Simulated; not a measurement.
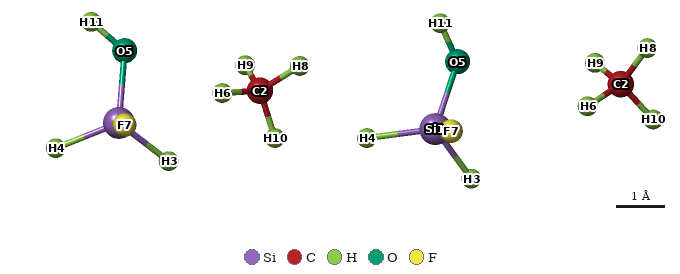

Two geometries of CH7FOSi, drawn at one scale. One is the start of a relaxation, the other its converged end. The picture is a ball-and-stick view, seen at a tilt.

The calculation used RHF/def2-SVP. Set-up: no spin polarisation; force threshold 0.03 eV/Å; at most 50 steps.

Which one is relaxed?

Answer. The right one is the relaxed one. The run was meant to prepare an end point of a later path (reaction) calculation, from a guessed geometry; whether the relaxed structure still is that end point isn't judged here. The largest moves after the best rigid fit, 0.90 Å, are those of H3 and H10. By element the largest moves are H 0.90 Å, Si 0.54 Å, C 0.49 Å, F 0.37 Å, O 0.35 Å. Some distances before and after: Si1–F7 1.643 → 1.610 Å, C2–H6 1.079 → 1.090 Å, Si1–H3 1.457 → 1.464 Å. Over 16 accepted moves (19 points after the start) the energy falls by 0.218 eV. Largest force component: 0.97 eV/Å at the start, 0.018 eV/Å at the end. The line search rejected the trial steps at points 5, 8, 9 of the run, counted from 0. The forces were under the threshold at step 14 (counted from 0), but the run went on from there. Cost: 23 s on 2 threads of Arm Neoverse V1, with other jobs on the host, peak memory 0.17 GiB.
